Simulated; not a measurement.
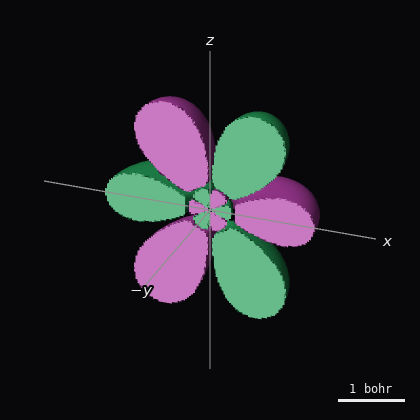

**Figure 1.** The 5f(xz²) orbital of down spin. The surface of constant |ψ| that holds about 80 % of the electron is drawn, green where ψ is positive and pink where it is negative, with the half in front of the xz plane cut away and the cut face painted. The radial function comes from the spherical calculation and is multiplied by a real spherical harmonic; the overall sign is chosen so that the largest lobe of P(r) is positive; at the scalar-relativistic level it is the large component. It has the nodal plane yz and two cones about z and 1 radial node, at r = 0.377 bohr. The outermost maximum of P² lies at 0.848 bohr, ⟨r⟩ = 1.18 bohr, 90 % of the charge lies within 1.93 bohr, and the eigenvalue is −3.87 eV, with 4 electrons in the shell for this spin.

**Run report: Es, atomic calculation**

System: the neutral einsteinium atom in the configuration [Rn] 5f11 7s2 (high spin).
Method: scalar-relativistic Kohn-Sham, LDA (Slater exchange, VWN5 correlation), spin-polarised, spherical densities, finite nucleus (the in-house radial solver).

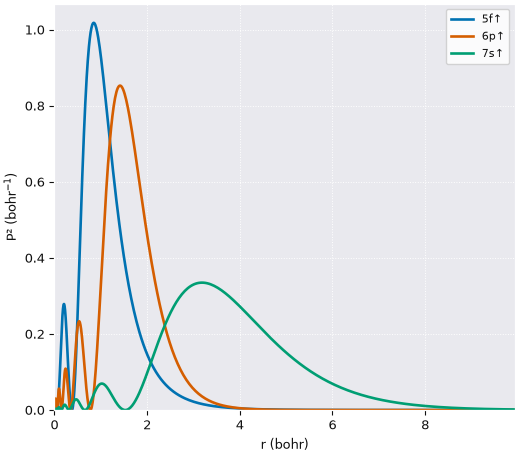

**Figure 2.** The radial probability densities P² of 7s up, 5f up and 6p up. 5f up: outer maximum at 0.848 bohr, ⟨r⟩ = 1.15 bohr, 1 node, eigenvalue −5.44 eV; 6p up: outer maximum at 1.42 bohr, ⟨r⟩ = 1.63 bohr, 4 nodes, eigenvalue −25.3 eV; 7s up: outer maximum at 3.18 bohr, ⟨r⟩ = 3.82 bohr, 6 nodes, eigenvalue −4.27 eV. The innermost lobes are too small to be seen at this scale.

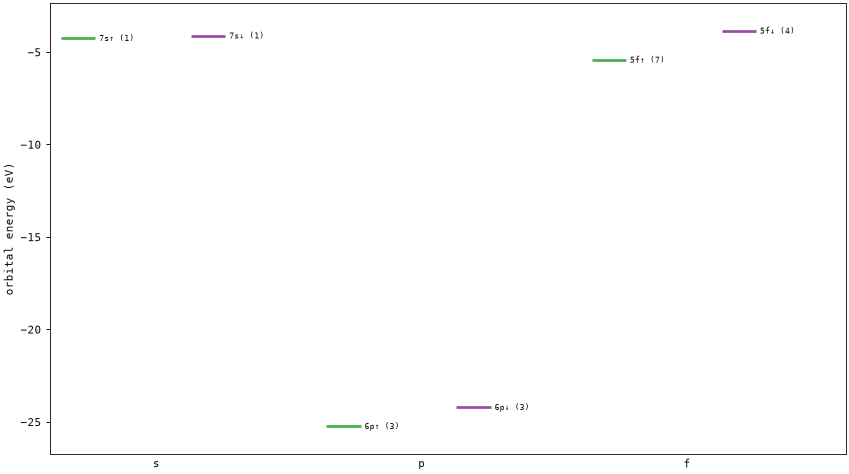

**Figure 3.** The outer levels are drawn by angular momentum (occupations in brackets, up spins at the left of each column and down spins at the right). The highest occupied level is 5f down at −3.87 eV. The highest 4 occupied levels, from the top down, are 5f down (−3.87 eV), 7s down (−4.14 eV), 7s up (−4.27 eV), 5f up (−5.44 eV). The largest exchange splitting (down less up) among the shells drawn in both spins is that of 5f, 1.57 eV.

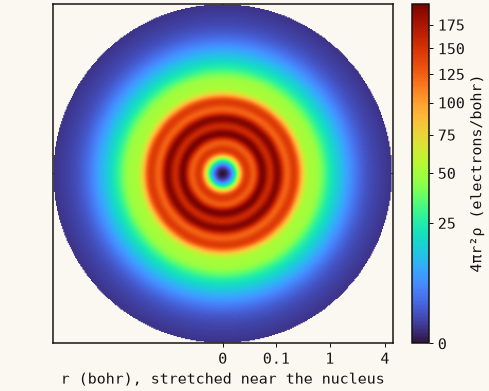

**Figure 4.** The radial density 4πr²ρ as a disc about the nucleus, with the radius drawn as r to the power 0.3. There are 4 maxima, at r = 0.00736, 0.0379, 0.107 and 0.259 bohr, parted by minima at 0.0154, 0.0669 and 0.186 bohr, inside which lie 1.8, 10.7 and 30.2 electrons. The configuration has 7 principal shells, so not every shell has a maximum of its own.

Input and output of the run follow.

**Input file**
```
Z 99
configuration [Rn] 5f11 7s2
relativity scalar-relativistic
functional lda,vwn5
spin polarised
nucleus finite rms 5.8505 fm
c 137.035999084
response adiabatic LDA kernel
```

Energies in input and log are in hartree, lengths in bohr (the nuclear radius in fm).

**Log**
```
1s      1   1.0000       -5104.00637649
2s      1   1.0000        -982.30399372
2p      1   3.0000        -793.72628154
3s      1   1.0000        -253.69832481
3p      1   3.0000        -202.22307088
3d      1   5.0000        -162.39350056
4s      1   1.0000         -67.25259873
4p      1   3.0000         -50.48331732
4d      1   5.0000         -35.32712992
4f      1   7.0000         -19.89049453
5s      1   1.0000         -15.40285895
5p      1   3.0000         -10.02588960
5d      1   5.0000          -4.86204179
5f      1   7.0000          -0.20002608
6s      1   1.0000          -2.16400143
6p      1   3.0000          -0.92811544
7s      1   1.0000          -0.15684005
1s      2   1.0000       -5104.00638798
2s      2   1.0000        -982.30306364
2p      2   3.0000        -793.72537782
3s      2   1.0000        -253.68389911
3p      2   3.0000        -202.20794766
3d      2   5.0000        -162.38113863
4s      2   1.0000         -67.24195785
4p      2   3.0000         -50.47341932
4d      2   5.0000         -35.31621275
4f      2   7.0000         -19.87536397
5s      2   1.0000         -15.35807902
5p      2   3.0000          -9.97091562
5d      2   5.0000          -4.79974824
5f      2   4.0000          -0.14231068
6s      2   1.0000          -2.11012506
6p      2   3.0000          -0.89022417
7s      2   1.0000          -0.15198153
Etot -33778.376063583484
Ekin 41032.00915849348
Encl -86737.17521839504
Eh 12450.874772722043
Exc -524.084776403957
err 4.209288257828027e-09
it 16
```

**Orbitals**

```tsv
orbital	occupation	energy (eV)	⟨r⟩ (bohr)	outer maximum (bohr)
1s down	1	−138887.1	0.01221	0.00707
1s up	1	−138887.1	0.01221	0.00707
2s up	1	−26729.9	0.05118	0.0430
2s down	1	−26729.8	0.05118	0.0430
2p up	3	−21598.4	0.04874	0.0376
2p down	3	−21598.4	0.04874	0.0376
3s up	1	−6903.5	0.1323	0.122
3s down	1	−6903.1	0.1323	0.122
3p up	3	−5502.8	0.1382	0.127
3p down	3	−5502.4	0.1382	0.127
3d up	5	−4419.0	0.1262	0.104
3d down	5	−4418.6	0.1262	0.104
4s up	1	−1830.0	0.2843	0.271
4s down	1	−1829.7	0.2843	0.271
4p up	3	−1373.7	0.3095	0.294
4p down	3	−1373.5	0.3095	0.294
4d up	5	−961.300	0.3199	0.296
4d down	5	−961.003	0.3199	0.296
4f up	7	−541.248	0.3101	0.253
4f down	7	−540.836	0.3101	0.253
5s up	1	−419.133	0.5778	0.553
5s down	1	−417.915	0.5773	0.553
5p up	3	−272.818	0.6550	0.619
5p down	3	−271.322	0.6543	0.618
5d up	5	−132.303	0.7581	0.691
5d down	5	−130.608	0.7575	0.690
6s up	1	−58.885	1.274	1.16
6s down	1	−57.419	1.280	1.16
6p up	3	−25.255	1.628	1.42
6p down	3	−24.224	1.644	1.42
5f up	7	−5.443	1.152	0.848
7s up	1	−4.268	3.821	3.18
7s down	1	−4.136	3.877	3.23
5f down	4	−3.872	1.178	0.848
```

**Slater integrals of the outer shells (hartree)**

| integral | value |
| --- | --- |
| F0(7s,7s) | 0.2365 |
| F0(7s,5f) | 0.3029 |
| G3(7s,5f) | 0.0153 |
| F0(7s,6p) | 0.2947 |
| G1(7s,6p) | 0.0282 |
| F0(5f,5f) | 0.7997 |
| F2(5f,5f) | 0.3900 |
| F4(5f,5f) | 0.2529 |

**Results in brief**

| quantity | value |
| --- | --- |
| outcome | converged |
| total energy | −33778.3761 hartree |
| kinetic energy | 41032.0092 hartree |
| electron–nucleus energy | −86737.1752 hartree |
| Hartree energy | 12450.8748 hartree |
| exchange–correlation energy | −524.084776 hartree |
| radius at density 0.001 e/bohr³ | 5.02 bohr |
| SCF iterations | 16 |
| hardware | 1 CPU thread, shared host |
| wall time | 2.7 s |
